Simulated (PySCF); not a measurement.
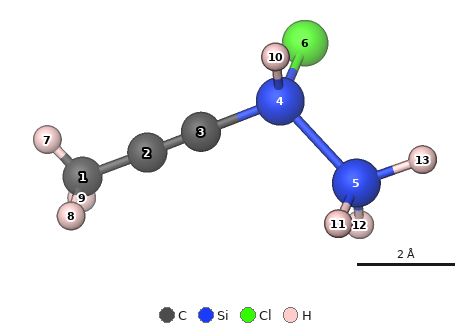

Fig. 1: The structure as given in the input (ball-and-stick view, seen at a tilt; atoms are numbered from 1 in the order of the input). Bond lengths as drawn: Cl–Si 2.05 Å, C–C 1.22 to 1.46 Å, C–H 1.07 to 1.11 Å, C–Si 1.80 Å, H–Si 1.45 to 1.49 Å and Si–Si 2.34 Å.

Geometry relaxation, with input and output: C3H7ClSi2

C3H7ClSi2, computed with PBE0-D3(BJ)/def2-SVP geometry optimisation, gas phase (PySCF 2.14.0).

**The input**
```
{"job": {"xc": "PBE0", "basis": "def2-SVP", "d3": "d3bj", "grid": 1, "shake": 0.01, "kind": "geom"}, "charge": 0, "multiplicity": 1}
C      3.072670     0.506380     0.133600
C      1.701500     0.011260     0.234980
C      0.563390    -0.413980     0.327090
Si    -1.111260    -1.050130     0.441040
Si    -2.702210     0.509560    -0.258290
Cl    -1.223810    -2.716150    -0.743520
H      3.761500    -0.141350     0.627280
H      3.126240     1.520150     0.592170
H      3.331250     0.625720    -0.900580
H     -1.301610    -1.555080     1.826570
H     -2.624710     1.694710     0.623640
H     -2.484740     0.968620    -1.618900
H     -4.102390     0.023410    -0.173980
```

The first line tells a small driver script what to run in PySCF; the rest is the geometry in Å.

Hardware: 1 CPU thread, shared host.

Launched with:
```bash
OMP_NUM_THREADS=1 python <driver script> task.json out
```

**Log**
```
step   0  E = -1156.76224186  max force = 0.031884
step   1  E = -1156.76654798  max force = 0.006023
step   2  E = -1156.76695108  max force = 0.001769
step   3  E = -1156.76701817  max force = 0.000702
step   4  E = -1156.76703318  max force = 0.000570
step   5  E = -1156.76704751  max force = 0.000413
optimisation converged
```

**Trajectory as extended XYZ (Å, eV, eV/Å), 6 frames, from step=0 to step=5**
```
13
Properties=species:S:1:pos:R:3:forces:R:3 step=0 energy=-31477.10390
C     3.0727    0.5064    0.1336   -1.6395   1.1243   0.4771
C     1.7015    0.0113    0.2350    0.4653   0.0708   0.0580
C     0.5634   -0.4140    0.3271    0.3757   0.3596  -0.0814
Si   -1.1113   -1.0501    0.4410   -0.1927  -0.0748   0.3920
Si   -2.7022    0.5096   -0.2583   -0.2063  -0.0471   0.5796
Cl   -1.2238   -2.7161   -0.7435   -0.1807  -0.5723  -0.5285
H     3.7615   -0.1414    0.6273    0.8192  -0.7279   0.5068
H     3.1262    1.5201    0.5922    0.0801  -0.3985  -0.0713
H     3.3312    0.6257   -0.9006    0.4111  -0.0072  -0.9618
H    -1.3016   -1.5551    1.8266   -0.1892   0.1445   0.1284
H    -2.6247    1.6947    0.6236    0.0998   0.2602   0.2447
H    -2.4847    0.9686   -1.6189    0.2749   0.1345  -0.7949
H    -4.1024    0.0234   -0.1740   -0.1178  -0.2662   0.0512
13
Properties=species:S:1:pos:R:3:forces:R:3 step=1 energy=-31477.22107
C     3.1786   -0.1802    0.0106    0.3097  -0.2834  -0.0616
C     1.8718   -0.7954    0.0889   -0.0913   0.0647  -0.0442
C     0.7635   -1.3005    0.1488    0.0177  -0.1995   0.0401
Si   -0.9013   -2.0193    0.2751   -0.1285   0.0099  -0.1455
Si   -2.4459   -0.3824   -0.3817    0.0234  -0.0966  -0.1065
Cl   -1.1196   -3.6860   -0.9831    0.0621   0.2902   0.2204
H     3.9414   -0.8250    0.4942   -0.1593   0.1862  -0.1274
H     3.1858    0.7938    0.5160    0.0026   0.1124   0.0478
H     3.4789   -0.0267   -1.0422   -0.0351  -0.0083   0.1440
H    -1.1581   -2.4672    1.6739    0.0444  -0.0693  -0.0286
H    -2.3460    0.8043    0.5223    0.0107  -0.0091   0.0214
H    -2.1506    0.0474   -1.7854   -0.0177  -0.0286   0.0542
H    -3.8272   -0.9461   -0.3091   -0.0386   0.0312  -0.0140
13
Properties=species:S:1:pos:R:3:forces:R:3 step=2 energy=-31477.23204
C     3.1877   -0.1873    0.0074    0.0466  -0.0560   0.0114
C     1.8761   -0.7985    0.0922   -0.0344   0.0561  -0.0291
C     0.7668   -1.3022    0.1586    0.0634  -0.0801   0.0389
Si   -0.9046   -2.0045    0.2844   -0.0680   0.0137  -0.0552
Si   -2.4584   -0.3868   -0.3858   -0.0067  -0.0390  -0.0165
Cl   -1.1090   -3.6587   -0.9714    0.0203   0.0910   0.0597
H     3.9515   -0.8253    0.4811   -0.0249   0.0226  -0.0108
H     3.1995    0.7901    0.5148   -0.0078  -0.0026  -0.0099
H     3.4810   -0.0314   -1.0427   -0.0115   0.0098   0.0083
H    -1.1547   -2.4737    1.6765    0.0215  -0.0195   0.0031
H    -2.3649    0.7982    0.5219   -0.0021   0.0034   0.0054
H    -2.1563    0.0430   -1.7845    0.0019  -0.0125   0.0000
H    -3.8434   -0.9462   -0.3240    0.0018   0.0131  -0.0053
13
Properties=species:S:1:pos:R:3:forces:R:3 step=3 energy=-31477.23387
C     3.1907   -0.1915    0.0040   -0.0103   0.0034   0.0066
C     1.8778   -0.7985    0.0961   -0.0150   0.0311  -0.0242
C     0.7696   -1.3034    0.1693    0.0219  -0.0338   0.0361
Si   -0.9065   -1.9960    0.2928   -0.0126   0.0177   0.0076
Si   -2.4636   -0.3883   -0.3869   -0.0029   0.0049   0.0091
Cl   -1.1016   -3.6406   -0.9670   -0.0033  -0.0113  -0.0186
H     3.9554   -0.8290    0.4726    0.0126  -0.0156   0.0107
H     3.2053    0.7858    0.5114    0.0013   0.0000  -0.0054
H     3.4764   -0.0333   -1.0472    0.0005   0.0051  -0.0124
H    -1.1520   -2.4771    1.6819    0.0051   0.0042   0.0044
H    -2.3788    0.7986    0.5202   -0.0057   0.0030  -0.0070
H    -2.1529    0.0372   -1.7844    0.0062  -0.0064  -0.0068
H    -3.8487   -0.9473   -0.3344    0.0022  -0.0023   0.0000
13
Properties=species:S:1:pos:R:3:forces:R:3 step=4 energy=-31477.23427
C     3.1907   -0.1922    0.0017   -0.0132   0.0094   0.0054
C     1.8773   -0.7975    0.0991   -0.0077   0.0194  -0.0204
C     0.7705   -1.3047    0.1773    0.0103  -0.0159   0.0293
Si   -0.9075   -1.9941    0.2982    0.0063   0.0140   0.0161
Si   -2.4638   -0.3881   -0.3864   -0.0012   0.0098   0.0067
Cl   -1.1000   -3.6341   -0.9672   -0.0074  -0.0227  -0.0237
H     3.9565   -0.8308    0.4675    0.0082  -0.0107   0.0049
H     3.2085    0.7853    0.5087    0.0019  -0.0023  -0.0030
H     3.4718   -0.0335   -1.0508    0.0017  -0.0003  -0.0068
H    -1.1527   -2.4789    1.6862   -0.0009   0.0053   0.0020
H    -2.3854    0.8015    0.5176   -0.0041   0.0024  -0.0076
H    -2.1463    0.0326   -1.7840    0.0044  -0.0040  -0.0040
H    -3.8483   -0.9487   -0.3395    0.0015  -0.0043   0.0010
13
Properties=species:S:1:pos:R:3:forces:R:3 step=5 energy=-31477.23466
C     3.1885   -0.1914   -0.0030   -0.0059   0.0095   0.0017
C     1.8751   -0.7949    0.1052    0.0041   0.0003  -0.0112
C     0.7718   -1.3077    0.1942   -0.0092   0.0045   0.0144
Si   -0.9086   -1.9930    0.3094    0.0212   0.0033   0.0114
Si   -2.4610   -0.3877   -0.3854    0.0010   0.0046  -0.0017
Cl   -1.0989   -3.6255   -0.9680   -0.0068  -0.0151  -0.0096
H     3.9569   -0.8321    0.4569   -0.0006   0.0008  -0.0042
H     3.2128    0.7863    0.5031    0.0010  -0.0021   0.0014
H     3.4608   -0.0329   -1.0582    0.0021  -0.0056   0.0023
H    -1.1567   -2.4832    1.6949   -0.0069   0.0016  -0.0019
H    -2.3951    0.8081    0.5109    0.0002   0.0014  -0.0044
H    -2.1301    0.0228   -1.7831   -0.0003   0.0000   0.0001
H    -3.8442   -0.9523   -0.3486    0.0000  -0.0032   0.0016
```

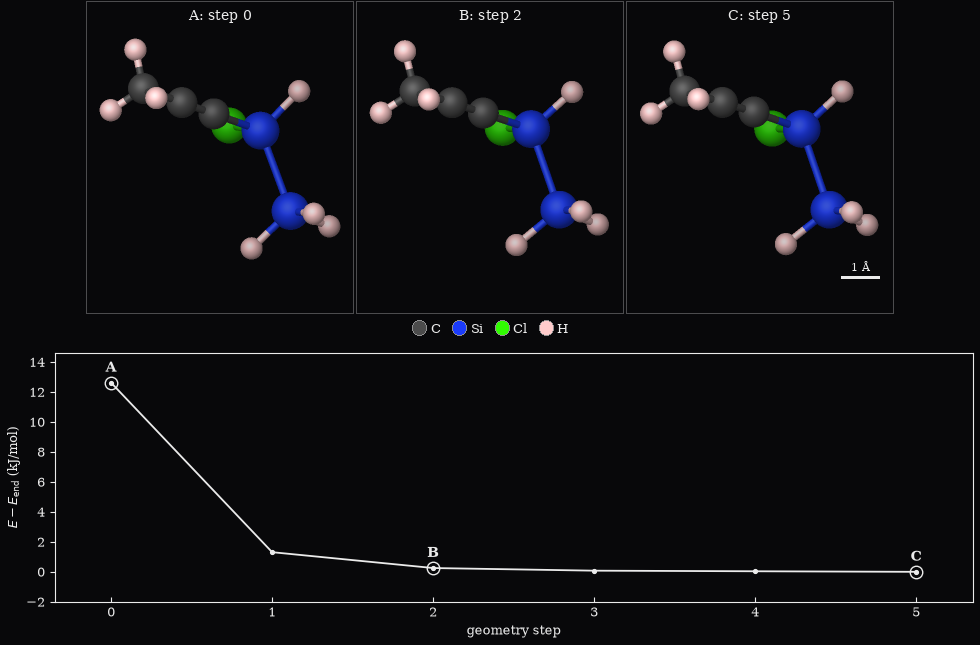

Fig. 2: Frames of the relaxation (ball-and-stick view, seen at a tilt) above the curves, on which the letters mark them (steps are counted from 0).

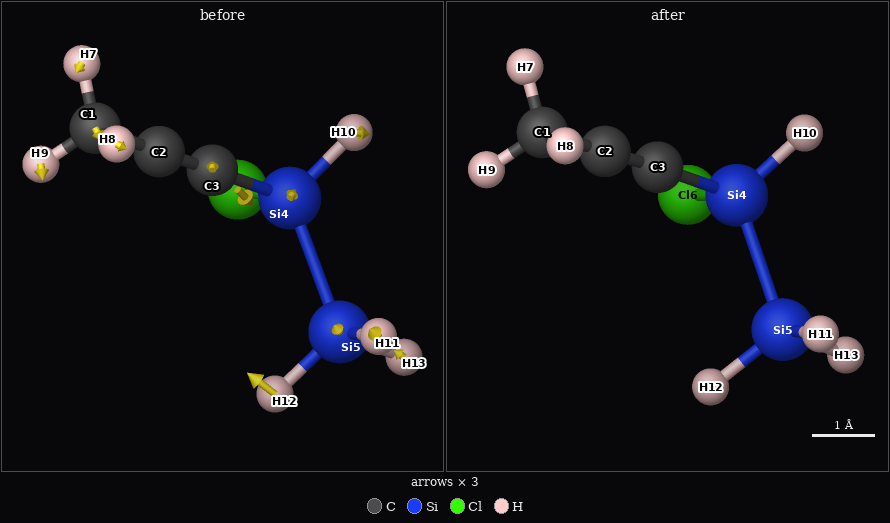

Fig. 3: Before (left) and after (right) the relaxation, at one scale (ball-and-stick view, seen at a tilt). The yellow arrows give the displacements, magnified 3 times. The energy falls by 12.6 kJ/mol in 5 geometry steps. Largest force component: 1.6 eV/Å at the start, 0.021 eV/Å at the end. The atom that moves furthest after the best rigid fit is H12 (0.19 Å). Largest moves by element: H 0.19 Å, Cl 0.16 Å, C 0.08 Å, Si 0.07 Å. Among the contacts that change: Si5–H12 1.452 → 1.494 Å, C1–H7 1.067 → 1.101 Å, Si4–Cl6 2.047 → 2.082 Å, C3–Si4 1.795 → 1.818 Å. Among the angles that change: Si4–Si5–H12 112.9° → 108.6°, Si4–Si5–H13 114.0° → 110.4°, H11–Si5–H13 106.1° → 109.2°. (Atoms are counted from 1 in the order of the input.)

**Results in brief**

| quantity | value |
| --- | --- |
| outcome | converged |
| total energy | −1156.767048 hartree |
| dipole moment | 2.80 D |
| point group | C1 |
| wall time | 45 s |
| peak memory | 0.52 GiB |

Hardware used: one thread of Arm Neoverse V1. The machine was shared with other jobs.
